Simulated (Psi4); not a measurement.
# Geometry relaxation of SnH2ClO2 (part 1 of 2)

SnH2ClO2, multiplicity 2, SMILES [OH][Sn]([OH])[Cl], computed with PBE0/def2-SVP, UKS, dispersion D4, core potentials def2 (Psi4 1.11).

The atoms were displaced at random from an optimised geometry.

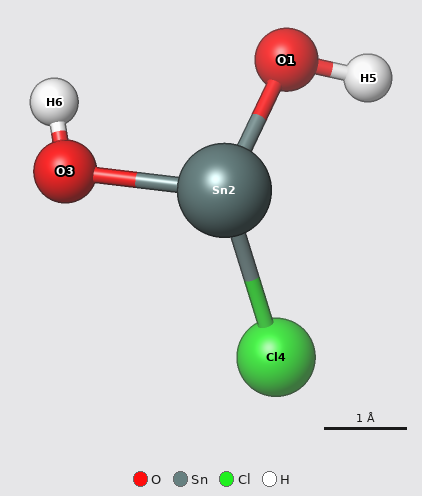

The starting structure (ball-and-stick view, seen at a tilt; atoms are numbered from 1 in the order of the input). Sticks mark near contacts. Bond lengths as drawn: Cl–Sn 2.37 Å, H–O 0.89 to 1.04 Å and O–Sn 1.99 to 2.01 Å.

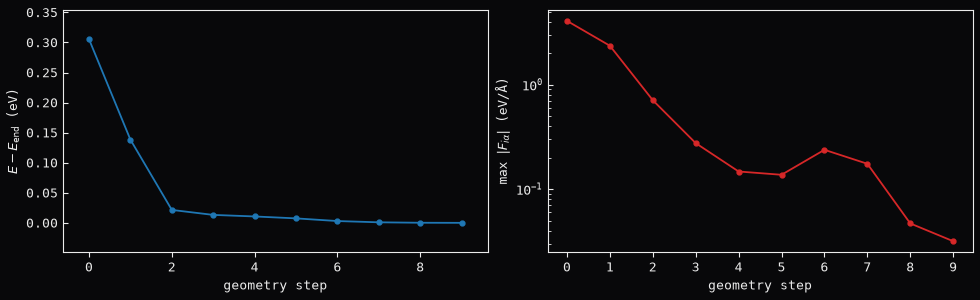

Progress of the relaxation, step by step (steps are counted from 0).

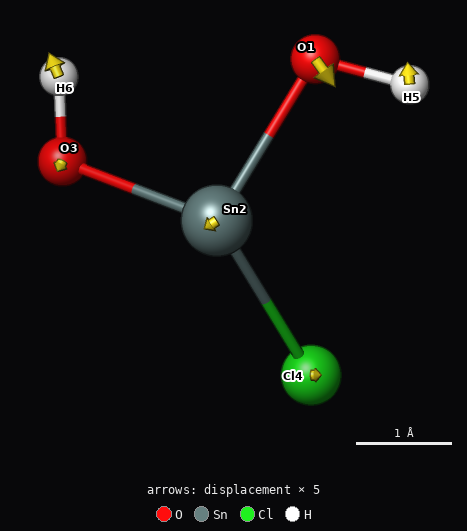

The starting structure with the displacements as yellow arrows, magnified 5 times (ball-and-stick view, seen at a tilt). The two geometries are laid on each other by the best rigid fit. After 9 geometry steps the energy has fallen by 0.305 eV. The largest force component goes from 4.1 to 0.032 eV/Å. The atom that moves furthest after the best rigid fit is O1 (0.074 Å). Largest moves by element: O 0.074 Å, H 0.057 Å, Sn 0.034 Å, Cl 0.024 Å. Distances before and after: O3–H6 0.893 → 0.967 Å, O1–H5 1.035 → 0.966 Å, Sn2–O3 2.009 → 1.988 Å. Among the angles that change: Sn2–O1–H5 106.3° → 114.2°, O1–Sn2–Cl4 112.4° → 109.4°. (Atoms are counted from 1 in the order of the input.)

The input that produced these results follows, with the program's output.

**Input file (run_ase.py)**
```python
import numpy as np
from ase.calculators.psi4 import Psi4
from ase import Atoms
from ase.optimize import BFGS

atoms = Atoms(['O', 'Sn', 'O', 'Cl', 'H', 'H'], positions=[
    [-0.417024, 1.479921, -0.142710],
    [0.348542, -0.284569, -0.658999],
    [1.163726, -0.824926, 1.095514],
    [-1.326995, -1.913413, -1.071058],
    [-1.197292, 1.661083, -0.798548],
    [1.252095, -0.098042, 1.606676],
])
calc = Psi4(atoms=atoms, method='pbe0-d4', basis='def2-SVP', memory='1600MB', num_threads=1, charge=0, multiplicity=2, label='calc', reference='uks')
atoms.calc = calc

opt = BFGS(atoms)
done = opt.run(fmax=0.05, steps=40)
print('converged:', done)
for s, p in zip(atoms.symbols, atoms.positions):
    print(f'{s:2s} {p[0]:12.6f} {p[1]:12.6f} {p[2]:12.6f}')
```

Launch command:
```bash
python run_ase.py
```

**Log**
```
gradient() will perform analytic gradient computation.

   => Loading Basis Set <=

    Name: DEF2-SVP
    Role: ORBITAL
    Keyword: BASIS

    !!!  WARNING: ECP capability is in beta. Please check occupations closely.  !!!

   => PBE0-D4(BJ,EEQ)ATM: Empirical Dispersion <=

        a1 =       0.400856
        a2 =       5.029288
       alp =      16.000000
        s6 =       1.000000
        s8 =       1.200655
        s9 =       1.000000
        ga =       3.000000
        gc =       2.000000
        wf =       6.000000

         ---------------------------------------------------------
                                   SCF
                              UKS Reference
                        1 Threads,   1525 MiB Core
         ---------------------------------------------------------

  ==> Geometry <==

    Molecular point group: c1
    Full point group: C1

    Geometry (in Angstrom), charge = 0, multiplicity = 2:

       Center              X                  Y                   Z               Mass
    ------------   -----------------  -----------------  -----------------  -----------------
         O           -0.504659170381     1.934764973006     0.342909535782    15.994914619570
         SN           0.322149104700     0.178654676380    -0.118135872006   119.902201630000
         O            1.129886935995    -0.353150375658     1.618229104165    15.994914619570
         CL          -1.390096347823    -1.411321677200    -0.548340255888    34.968852682000
         H           -1.237643150644     2.189657267115    -0.231945617797     1.007825032230
         H            1.220996179125     0.423316470963     2.187975292251     1.007825032230

  Running in c1 symmetry.

  Rotational constants: A =      0.15235  B =      0.07482  C =      0.05988 [cm^-1]
  Rotational constants: A =   4567.31350  B =   2242.90272  C =   1795.15971 [MHz]
  Nuclear repulsion =  253.870454321274707

  Charge       = 0
  Multiplicity = 2
  Electrons    = 57
  Nalpha       = 29
  Nbeta        = 28

  ==> Algorithm <==

  SCF Algorithm Type is DF.
  DIIS enabled.
  MOM disabled.
  Fractional occupation disabled.
  Guess Type is SAD.
  Energy threshold   = 1.00e-08
  Density threshold  = 1.00e-08
  Integral threshold = 1.00e-12

  ==> Primary Basis <==

  Basis Set: DEF2-SVP
    Blend: DEF2-SVP
    Number of shells: 36
    Number of basis functions: 82
    Number of Cartesian functions: 87
    Spherical Harmonics?: true
    Max angular momentum: 2

  Core potential: DEF2-SVP
    Number of shells: 4
    Number of ECP primitives: 18
    Number of ECP core electrons: 28
    Max angular momentum: 3

  ==> DFT Potential <==

   => LibXC <=

    Version 7.1.2

   => Composite Functional: PBE0-D4BJEEQATM <=

    PBE0-d4bjeeqatm Hyb-GGA Exchange-Correlation Functional

    Deriv               =              1
    GGA                 =           TRUE
    Meta                =          FALSE

    Exchange Hybrid     =           TRUE
    MP2 Hybrid          =          FALSE

   => Exchange Functionals <=

    0.7500   Perdew, Burke & Ernzerhof

   => Exact (HF) Exchange <=

    0.2500               HF

   => Correlation Functionals <=

    1.0000   Perdew, Burke & Ernzerhof

   => LibXC Density Thresholds  <==

    XC_HYB_GGA_XC_PBEH:  1.00E-15

   => Molecular Quadrature <=

    Radial Scheme          =       TREUTLER
    Pruning Scheme         =           NONE
    Nuclear Scheme         =       TREUTLER

    Blocking Scheme        =         OCTREE
    BS radius alpha        =              1
    Pruning alpha          =              1
    Radial Points          =             75
    Spherical Points       =            302
    Total Points           =         129623
    Total Blocks           =           1038
    Max Points             =            256
    Max Functions          =             80
    Weights Tolerance      =       1.00E-15

   => Loading Basis Set <=

    Name: (DEF2-SVP AUX)
    Role: JKFIT
    Keyword: DF_BASIS_SCF

  ==> Integral Setup <==

  DFHelper Memory: AOs need 0.030 GiB; user supplied 0.899 GiB.
  SCF_SUBTYPE=INCORE selected. In-core MEM_DF algorithm will be used.
  Using in-core AOs.

  ==> MemDFJK: Density-Fitted J/K Matrices <==

    J tasked:                   Yes
    K tasked:                   Yes
    wK tasked:                   No
    Memory [MiB]:               920
    Algorithm:                 Core
    Schwarz Cutoff:           1E-12
    Mask sparsity (%):       4.4021
    Fitting Condition:        1E-10

   => Auxiliary Basis Set <=

  Basis Set: (DEF2-SVP AUX)
    Blend: DEF2-UNIVERSAL-JKFIT
    Number of shells: 146
    Number of basis functions: 536
    Number of Cartesian functions: 690
    Spherical Harmonics?: true
    Max angular momentum: 5

  Cached 100.0% of DFT collocation blocks in 0.218 [GiB].

  Minimum eigenvalue in the overlap matrix is 3.1743165344E-02.
  Reciprocal condition number of the overlap matrix is 8.0951397258E-03.
    Using symmetric orthogonalization.

  ==> Pre-Iterations <==

  SCF Guess: Superposition of Atomic Densities via on-the-fly atomic UHF (no occupation information).

   -------------------------
    Irrep   Nso     Nmo
   -------------------------
     A         82      82
   -------------------------
    Total      82      82
   -------------------------

  ==> Iterations <==

                           Total Energy        Delta E     RMS |[F,P]|

   @DF-UKS iter SAD:  -823.78881949462084   -8.23789e+02   0.00000e+00
   @DF-UKS iter   1:  -825.25675350523397   -1.46793e+00   1.15941e-02 DIIS/ADIIS
   @DF-UKS iter   2:  -823.77995416477631    1.47680e+00   2.35918e-02 DIIS/ADIIS
   @DF-UKS iter   3:  -825.59923076858024   -1.81928e+00   2.80430e-03 DIIS/ADIIS
   @DF-UKS iter   4:  -825.61534168346486   -1.61109e-02   2.06375e-03 DIIS/ADIIS
   @DF-UKS iter   5:  -825.62545835892024   -1.01167e-02   8.01426e-04 DIIS/ADIIS
   @DF-UKS iter   6:  -825.62736227540904   -1.90392e-03   1.44880e-04 DIIS/ADIIS
   @DF-UKS iter   7:  -825.62745406865429   -9.17932e-05   6.84401e-05 DIIS
   @DF-UKS iter   8:  -825.62747868732845   -2.46187e-05   2.12265e-05 DIIS
   @DF-UKS iter   9:  -825.62748211153394   -3.42421e-06   6.51430e-06 DIIS
   @DF-UKS iter  10:  -825.62748255097688   -4.39443e-07   2.18398e-06 DIIS
   @DF-UKS iter  11:  -825.62748260250225   -5.15254e-08   7.18767e-07 DIIS
   @DF-UKS iter  12:  -825.62748260565832   -3.15606e-09   1.67514e-07 DIIS
   @DF-UKS iter  13:  -825.62748260591695   -2.58638e-10   6.40266e-08 DIIS
   @DF-UKS iter  14:  -825.62748260593924   -2.22826e-11   1.71085e-08 DIIS
   @DF-UKS iter  15:  -825.62748260594321   -3.97904e-12   6.00632e-09 DIIS
  Energy and wave function converged.

  ==> Post-Iterations <==

   Electrons on quadrature grid:
      Nalpha   =   29.0000003645 ; deviation = 3.645e-07
      Nbeta    =   28.0000019134 ; deviation = 1.913e-06
      Ntotal   =   57.0000022780 ; deviation = 2.278e-06

   @Spin Contamination Metric:   5.306513004E-03
   @S^2 Expected:                7.500000000E-01
   @S^2 Observed:                7.553065130E-01
   @S   Expected:                5.000000000E-01
   @S   Observed:                5.000000000E-01

    Orbital Energies [Eh]
    ---------------------

    Alpha Occupied:

       1A   -101.667241     2A    -19.223253     3A    -19.219562
       4A     -9.517722     5A     -7.258309     6A     -7.250327
       7A     -7.250032     8A     -5.187546     9A     -3.522115
      10A     -3.519982    11A     -3.518777    12A     -1.103668
      13A     -1.096288    14A     -1.086660    15A     -1.083909
      16A     -1.083159    17A     -0.994345    18A     -0.972824
      19A     -0.819881    20A     -0.552191    21A     -0.496524
      22A     -0.439698    23A     -0.378805    24A     -0.371290
      25A     -0.359176    26A     -0.334352    27A     -0.326504
      28A     -0.324064    29A     -0.261878

    Alpha Virtual:

      30A     -0.005849    31A      0.003044    32A      0.008497
      33A      0.092997    34A      0.115501    35A      0.182438
      36A      0.215234    37A      0.268732    38A      0.271034
      39A      0.354189    40A      0.357012    41A      0.378748
      42A      0.486299    43A      0.557448    44A      0.628898
      45A      0.639564    46A      0.664762    47A      0.799413
      48A      0.805673    49A      0.811154    50A      0.815317
      51A      0.871556    52A      0.945785    53A      0.952766
      54A      0.989643    55A      1.024085    56A      1.030117
      57A      1.060686    58A      1.086176    59A      1.155644
      60A      1.250015    61A      1.305628    62A      1.358785
      63A      1.463778    64A      1.464179    65A      1.592149
      66A      1.653919    67A      2.220312    68A      2.223603
      69A      2.651445    70A      2.664730    71A      2.732890
      72A      2.766781    73A      2.946439    74A      2.968606
      75A      2.970118    76A      2.985806    77A      3.700334
      78A      3.720801    79A     14.566609    80A     15.175840
      81A     15.337602    82A     51.886286

    Beta Occupied:

       1A   -101.665844     2A    -19.218203     3A    -19.214651
       4A     -9.516357     5A     -7.254164     6A     -7.249272
       7A     -7.249059     8A     -5.185069     9A     -3.520026
      10A     -3.517900    11A     -3.516722    12A     -1.099318
      13A     -1.092503    14A     -1.082370    15A     -1.080881
      16A     -1.079472    17A     -0.982959    18A     -0.961867
      19A     -0.810195    20A     -0.539569    21A     -0.489869
      22A     -0.426446    23A     -0.356746    24A     -0.351563
      25A     -0.347910    26A     -0.323171    27A     -0.322422
      28A     -0.318743

    Beta Virtual:
```

Time and hardware: the Psi4 run behind this (6 atoms in its input) took 67 s on one thread of Intel Xeon 6975P-C (Granite Rapids). The host was shared, so the time is rough.
